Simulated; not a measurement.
# Geometry relaxation of K3LuP2 (part 1 of 3)

K3LuP2 (P4/mmm, 6 atoms in the cell), computed with DFT, PBEsol, plane waves, PAW, no spin polarisation.

The structure was built on a prototype by a generator; it need not be a known phase. Figures and captions count atoms from 1; the log counts them from 0 in places.

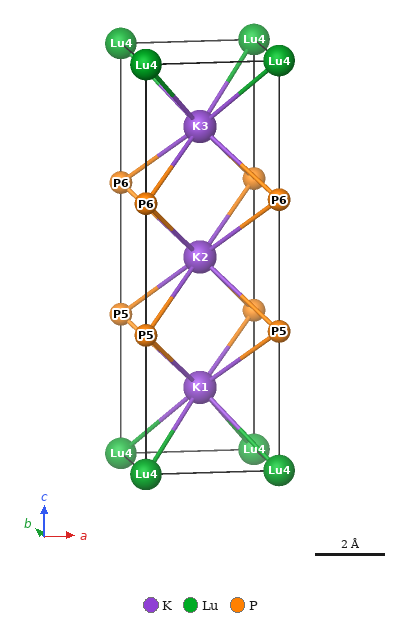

**Figure 1.** The starting structure (ball-and-stick view of the cell of the calculation, seen slightly off an axis; atoms are numbered from 1 in the order of the input). An atom can appear more than once, as a periodic image.

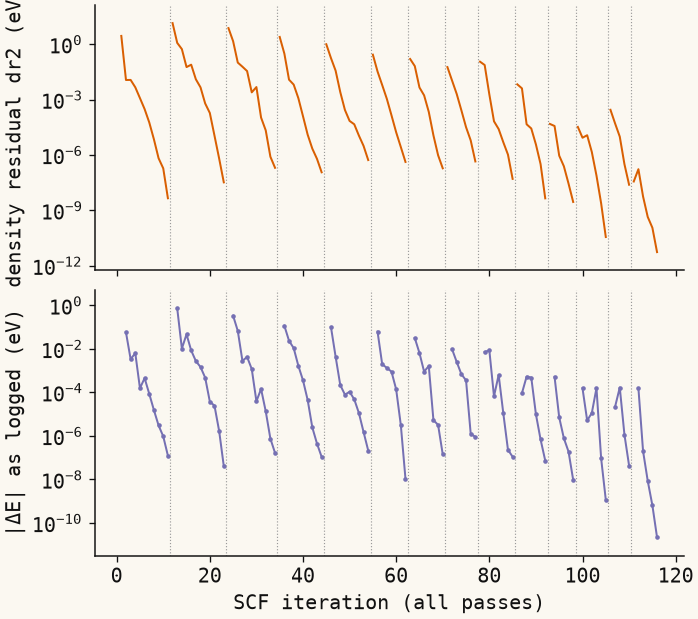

**Figure 2.** Convergence of the self-consistent field: density residual dr2 and size of the energy change against the SCF iteration. The dotted lines part the SCF passes of the relaxation: geometry steps, rejected trials and re-solves on a re-selected basis. The 14 passes take 5 to 12 iterations each, 116 in all.

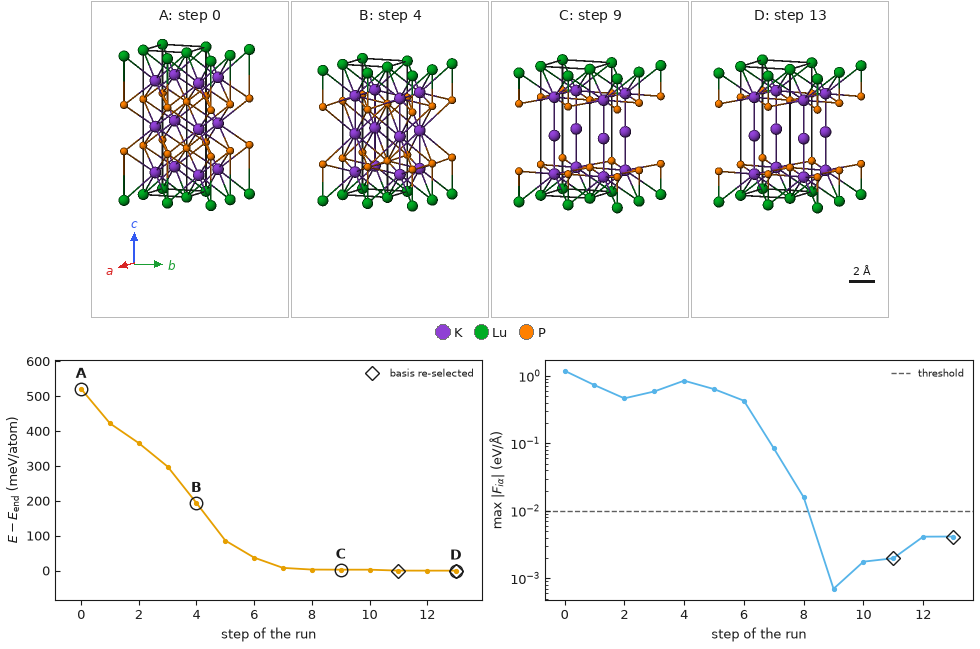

**Figure 3.** Frames of the relaxation (ball-and-stick view of the cell of the calculation, repeated 2 × 2 × 1, seen slightly off an axis) above the curves, on which the letters mark them (the first geometry is step 0 here and step 1 in the log).

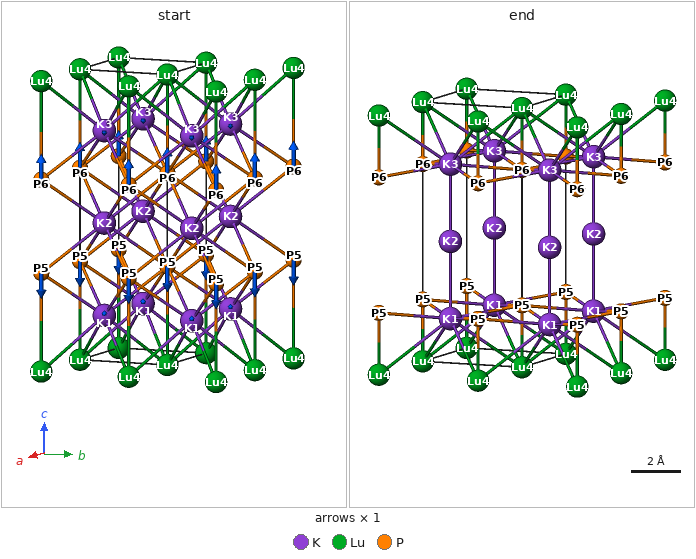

**Figure 4.** Before (left) and after (right) the relaxation, at one scale (ball-and-stick view of the cell of the calculation, repeated 2 × 2 × 1, seen slightly off an axis). The blue arrows give the displacements (without the part carried along by the change of the cell), at true length. The largest moves relative to the cell, 1.09 Å, are those of P5 and P6. By element the largest moves are P 1.09 Å, K 0.22 Å. Lu stays in place. The drawn cell changes as follows: a = b 3.941 → 4.472 Å (+13.5 %), c 12.079 → 10.780 Å (−10.8 %); the volume changes by +14.9 %. Among the contacts that change: Lu4–P5 4.098 → 2.572 Å, K2–P5 3.396 → 4.235 Å, K1–K2 3.844 → 3.212 Å, K1–Lu4 3.547 → 3.840 Å. New bonds form: Lu4–P5 (4.10 → 2.57 Å), Lu4–P6 (4.10 → 2.57 Å). Among the angles that change: K1–P5–K1 111.3° → 165.8°, K1–P5–Lu4 55.7° → 82.9°, K1–P5–K1 71.5° → 89.1°. The space group stays P4/mmm (No. 123). Over 11 geometry steps the energy falls by 521 meV per atom. The largest force component goes from 1.2 to 0.0042 eV/Å. Pressure: −1.17 GPa at the start and 0.01 GPa at the end. The basis was re-selected once at an unchanged geometry, which shifts the energy a little without any move. The energy change given includes the shifts at the re-selections in mid-walk, which come without any move. A last SCF at the same geometry on a re-selected plane-wave basis shifts the energy by next to nothing (0.0 meV per atom). (Atoms are counted from 1 in the order of the input.)

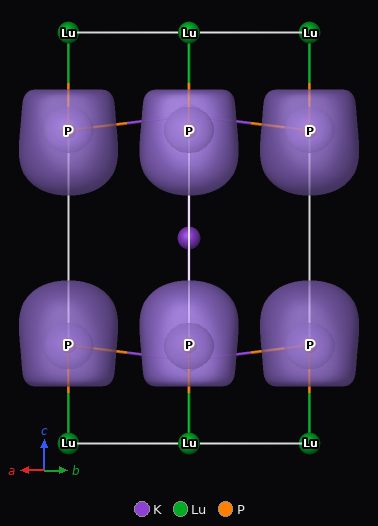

**Figure 5.** Isosurface of the ELF at 0.7 (purple), seen along [110]. Core shells and regions of very low density are left out. Sticks mark near contacts. The outline is the cell set on symmetry axes. Profiles from the grid: Lu–P (2.57 Å): the ELF is about 0.30 at the midpoint. K–P (3.19 Å): the ELF peaks at about 0.85 in the valence shell of P, 0.9 Å from its nucleus, and drops to about 0.05 between the two atoms, which marks a largely ionic contact. In a PAW calculation such maps are meaningful between the atoms, not at the nuclei.

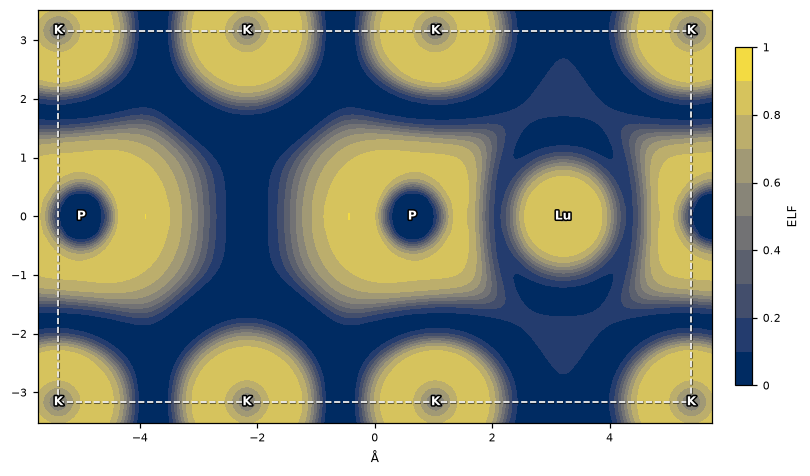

**Figure 6.** ELF on the (110) plane of the conventional cell. Atoms in the plane: K, Lu and P. Lu–P (2.57 Å): the ELF is about 0.30 at the midpoint. K–P (3.19 Å): the ELF peaks at about 0.85 in the valence shell of P, 0.9 Å from its nucleus, and drops to about 0.05 between the two atoms (a contact without a shared pair). K–K (3.21 Å): the ELF is about 0 at the midpoint. The strong features right at K and Lu lie inside the PAW spheres (semicore, d or f shells) and say nothing about bonding.

The input that produced these results follows, with the program's output.

The input
```yaml
crystal:
  lattice:
    - [3.94091922, 0.0, 0.0]
    - [0.0, 3.94091922, 0.0]
    - [0.0, 0.0, 12.07904535]
  atoms:
    - { symbol: K, position: [0.5, 0.5, 0.1817286] }
    - { symbol: K, position: [0.5, 0.5, 0.5] }
    - { symbol: K, position: [0.5, 0.5, 0.8182714] }
    - { symbol: Lu, position: [0.0, 0.0, 0.0] }
    - { symbol: P, position: [0.0, 0.0, 0.3392778] }
    - { symbol: P, position: [0.0, 0.0, 0.6607222] }
kpoints:
  mp_grid: { grid: [6, 6, 2] }
hamiltonian:
  xc: pbesol
scf:
  occupations: { method: fermi_dirac, width: 0.03 }
relax:
  f_tol: 0.01
  cell: {}
  max_steps: 120
output:
  write_density: true
  write_potential: true
  elf: true
  volumetric_format: npy
```

Command:
```bash
dft run input.yaml --threads 2 --pin off --max-ram 2211MiB --backend cpu --events-out ev --progress --plain --runs-dir out
```

Log
```
Engine: dft, aarch64-unknown-linux-gnu
Pseudopotentials: kind: paw
Pseudopotential: K, paw, valence charge 9, recommended cutoff 420 eV (normal), K.paw
Pseudopotential: Lu, paw, valence charge 25, recommended cutoff 420 eV (normal), Lu.paw
Pseudopotential: P, paw, valence charge 5, recommended cutoff 420 eV (normal), P.paw
Functional definition: PBEsol
  exchange = pbesol_x
  correlation = pbesol_c
Crystal: 6 atoms, lattice volume = 187.598 Å³
Basis set: ecut = 420 eV, 3665 PW (Γ), exchange–correlation on 54×54×162 points (8 copies of the dense FFT grid, shifted against one another)
Bands: 38, of which v1, the nominal top of the filled ones, is band 31 counted from 1 (30 counted from 0)
Symmetry: 16 space group operations
Space group: P4/mmm (ITA 123), of the structure as read, at distance tolerance 5.7e-5 Å
k-points: 20 of 72
Non-local potential: K, projectors of the file, l = 0: 3, l = 1: 2, l = 2: 2
Non-local potential: Lu, projectors of the file, l = 0: 3, l = 1: 2, l = 2: 2, l = 3: 3
Non-local potential: P, projectors of the file, l = 0: 2, l = 1: 2, l = 2: 2
PAW form: soft (Blöchl's): semilocal exchange-correlation on the pseudo side does not see the compensation charge
PAW frozen core: K, regenerated for the run's functional, and the local potential with it (the file was generated under x = pbe(κ = 0.804, μ = 0.2195149727645171), c = pbe(β = 0.06672455060314922))
PAW frozen core: Lu, regenerated for the run's functional, and the local potential with it (the file was generated under x = pbe(κ = 0.804, μ = 0.2195149727645171), c = pbe(β = 0.06672455060314922))
PAW frozen core: P, regenerated for the run's functional, and the local potential with it (the file was generated under x = pbe(κ = 0.804, μ = 0.2195149727645171), c = pbe(β = 0.06672455060314922))
PAW one-centre angular grid: K, 110 points (default); XC on 64 Gauss nodes
PAW one-centre angular grid: Lu, 590 points (default); XC on 64 Gauss nodes
PAW one-centre angular grid: P, 110 points (default); XC on 64 Gauss nodes
Initial density: superposition of atomic densities (neutral atoms: chi_scale 0, normalization atom), corrected by the library's trained network
Initial wavefunctions: pseudopotential atomic-orbital guess
Functional: x = pbesol(κ = 0.804, μ = 0.12345679012345678), c = pbesol(β = 0.046)
SCF iter   1: F=—  HF=-20636.228316 eV  |F-HF|=—  |Δ(HF+E_count)|=         —  Δρ=1.11e-2  dr2=2.81e0  ethr=1.77e-3  ⟨swp⟩=9.7  Hψ=3571  notcnv=0
preconditioner: auto → Kerker (q_TF=auto, 2.269 Å⁻¹)  [metal: Δε(μ)=0.015 eV  Ē_g=9.182 eV  σ=0.030 eV  W_gap=0.13  n_scr=40 (ndim 8)  ℏωp=18.8 eV  f_vac=0.000  D(μ)=12.75/eV (n_scr^D=128)]
SCF iter   2: F=—  HF=-20636.170599 eV  |F-HF|=—  |Δ(HF+E_count)|=   5.77e-2  Δρ=2.79e-3  dr2=1.15e-2  ethr=1.77e-3  ⟨swp⟩=1.1  Hψ=926  notcnv=0
SCF iter   3: F=—  HF=-20636.167225 eV  |F-HF|=—  |Δ(HF+E_count)|=   3.37e-3  Δρ=2.37e-3  dr2=1.16e-2  ethr=1.85e-5  ⟨swp⟩=3.1  Hψ=2219  notcnv=0  defer=9
SCF iter   4: F=—  HF=-20636.160844 eV  |F-HF|=—  |Δ(HF+E_count)|=   6.38e-3  Δρ=1.43e-3  dr2=4.63e-3  ethr=1.85e-5  ⟨swp⟩=2.3  Hψ=1668  notcnv=0  defer=9
SCF iter   5: F=—  HF=-20636.161000 eV  |F-HF|=—  |Δ(HF+E_count)|=   1.56e-4  Δρ=5.58e-4  dr2=1.20e-3  ethr=7.47e-6  ⟨swp⟩=2.4  Hψ=1477  notcnv=0  defer=9
SCF iter   6: F=—  HF=-20636.160547 eV  |F-HF|=—  |Δ(HF+E_count)|=   4.53e-4  Δρ=1.87e-4  dr2=3.06e-4  ethr=1.93e-6  ⟨swp⟩=2.1  Hψ=1232  notcnv=0  defer=9
SCF iter   7: F=—  HF=-20636.160461 eV  |F-HF|=—  |Δ(HF+E_count)|=   8.59e-5  Δρ=1.01e-4  dr2=5.74e-5  ethr=4.94e-7  ⟨swp⟩=2.0  Hψ=1156  notcnv=0  defer=9
SCF iter   8: F=—  HF=-20636.160446 eV  |F-HF|=—  |Δ(HF+E_count)|=   1.53e-5  Δρ=2.51e-5  dr2=7.00e-6  ethr=9.26e-8  ⟨swp⟩=2.0  Hψ=1362  notcnv=0  defer=9
SCF iter   9: F=—  HF=-20636.160443 eV  |F-HF|=—  |Δ(HF+E_count)|=   3.04e-6  Δρ=1.84e-5  dr2=6.62e-7  ethr=1.13e-8  ⟨swp⟩=2.0  Hψ=1318  notcnv=0  defer=9
SCF iter  10: F=—  HF=-20636.160442 eV  |F-HF|=—  |Δ(HF+E_count)|=   9.57e-7  Δρ=6.26e-6  dr2=1.88e-7  ethr=1.61e-10  ⟨swp⟩=11.7  Hψ=7702  notcnv=0
SCF iter  11: F=-20636.160442 eV  HF=-20636.160442 eV  |F-HF|=1.64e-9  |Δ(HF+E_count)|=   1.24e-7  Δρ=1.56e-6  dr2=4.51e-9  ethr=1.61e-10  ⟨swp⟩=10.2  Hψ=6418  notcnv=0
SCF 1 converged in 11 iterations: F = -20636.160442 eV  dr2 = 4.51e-9
  greatest PAW one-centre occupation: 0.998 electrons in one spin orbital (limit 2), on the Lu atom at site 3 (counted from 0), in its partial waves of l = 0
relax step   1: F+E_penalty+E_count = -20636.16044184 eV  Δ(F+E_penalty+E_count) = +0.000e0 eV  max|allowed force component| = 1.193e0 eV/Å  Δτ_max = 0.0000 Å  P = -1.169 GPa  Ω = 187.598 Å³  (11 SCF iters, dr2 threshold 1.00e-7 eV, accepted)
Crystal: 6 atoms, lattice volume = 184.632 Å³
Basis set: ecut = 420 eV, 3633 PW (Γ), exchange–correlation on 54×54×162 points (8 copies of the dense FFT grid, shifted against one another)
Initial density: handed on by an earlier stage of this run
Initial wavefunctions: those handed on with the density
SCF iter   1: F=—  HF=-20637.556793 eV  |F-HF|=—  |Δ(HF+E_count)|=         —  Δρ=2.20e-2  dr2=1.39e1  ethr=3.10e-3  ⟨swp⟩=10.2  Hψ=3292  notcnv=0
preconditioner: auto → Kerker (q_TF=auto, 2.275 Å⁻¹)  [metal: Δε(μ)=0.067 eV  Ē_g=9.516 eV  σ=0.030 eV  W_gap=0.50  n_scr=40 (ndim 8)  ℏωp=18.9 eV  f_vac=0.000  D(μ)=2.54/eV (n_scr^D=6)]
SCF iter   2: F=—  HF=-20636.823295 eV  |F-HF|=—  |Δ(HF+E_count)|=   7.33e-1  Δρ=6.26e-3  dr2=1.18e0  ethr=3.10e-3  ⟨swp⟩=2.9  Hψ=1085  notcnv=0  defer=15
SCF iter   3: F=—  HF=-20636.812935 eV  |F-HF|=—  |Δ(HF+E_count)|=   1.04e-2  Δρ=7.77e-3  dr2=5.41e-1  ethr=1.90e-3  ⟨swp⟩=2.7  Hψ=1295  notcnv=0  defer=8
SCF iter   4: F=—  HF=-20636.766043 eV  |F-HF|=—  |Δ(HF+E_count)|=   4.69e-2  Δρ=3.64e-3  dr2=5.76e-2  ethr=8.73e-4  ⟨swp⟩=2.1  Hψ=1119  notcnv=0  defer=8
SCF iter   5: F=—  HF=-20636.757579 eV  |F-HF|=—  |Δ(HF+E_count)|=   8.46e-3  Δρ=1.60e-3  dr2=7.77e-2  ethr=9.30e-5  ⟨swp⟩=3.3  Hψ=1339  notcnv=0  defer=7
SCF iter   6: F=—  HF=-20636.754811 eV  |F-HF|=—  |Δ(HF+E_count)|=   2.77e-3  Δρ=8.34e-4  dr2=1.26e-2  ethr=9.30e-5  ⟨swp⟩=1.1  Hψ=759  notcnv=0  defer=7
SCF iter   7: F=—  HF=-20636.753337 eV  |F-HF|=—  |Δ(HF+E_count)|=   1.47e-3  Δρ=3.69e-4  dr2=4.60e-3  ethr=2.04e-5  ⟨swp⟩=1.9  Hψ=1023  notcnv=0  defer=7
SCF iter   8: F=—  HF=-20636.752860 eV  |F-HF|=—  |Δ(HF+E_count)|=   4.78e-4  Δρ=1.46e-4  dr2=6.17e-4  ethr=7.42e-6  ⟨swp⟩=2.2  Hψ=974  notcnv=0  defer=7
SCF iter   9: F=—  HF=-20636.752822 eV  |F-HF|=—  |Δ(HF+E_count)|=   3.80e-5  Δρ=1.07e-4  dr2=1.88e-4  ethr=9.94e-7  ⟨swp⟩=2.0  Hψ=1068  notcnv=0  defer=7
SCF iter  10: F=—  HF=-20636.752797 eV  |F-HF|=—  |Δ(HF+E_count)|=   2.45e-5  Δρ=3.03e-5  dr2=1.11e-5  ethr=3.03e-7  ⟨swp⟩=1.4  Hψ=848  notcnv=0  defer=7
SCF iter  11: F=—  HF=-20636.752795 eV  |F-HF|=—  |Δ(HF+E_count)|=   1.69e-6  Δρ=8.32e-6  dr2=6.42e-7  ethr=1.80e-8  ⟨swp⟩=2.0  Hψ=1244  notcnv=0  defer=7
SCF iter  12: F=-20636.752795 eV  HF=-20636.752795 eV  |F-HF|=1.70e-7  |Δ(HF+E_count)|=   4.05e-8  Δρ=3.28e-6  dr2=3.28e-8  ethr=9.68e-10  ⟨swp⟩=10.7  Hψ=6169  notcnv=0
SCF 2 converged in 12 iterations: F = -20636.752795 eV  dr2 = 3.28e-8
[... from here on the iterations of each SCF are left out, up to the last one ...]
relax step   2: F+E_penalty+E_count = -20636.75279516 eV  Δ(F+E_penalty+E_count) = -5.924e-1 eV  max|allowed force component| = 7.313e-1 eV/Å  Δτ_max = 0.1996 Å  P = -0.967 GPa  Ω = 184.632 Å³  energy of the carried Pulay correction = +2.255e-4 eV  (12 SCF iters, dr2 threshold 6.00e-7 eV, accepted)
```

Timing: the PBEsol relaxation behind this (6 atoms in its input) took 98 s on 2 threads of Arm Neoverse V1, with a peak memory of 0.56 GiB. The host was shared, so the time is rough. The program was a development build.
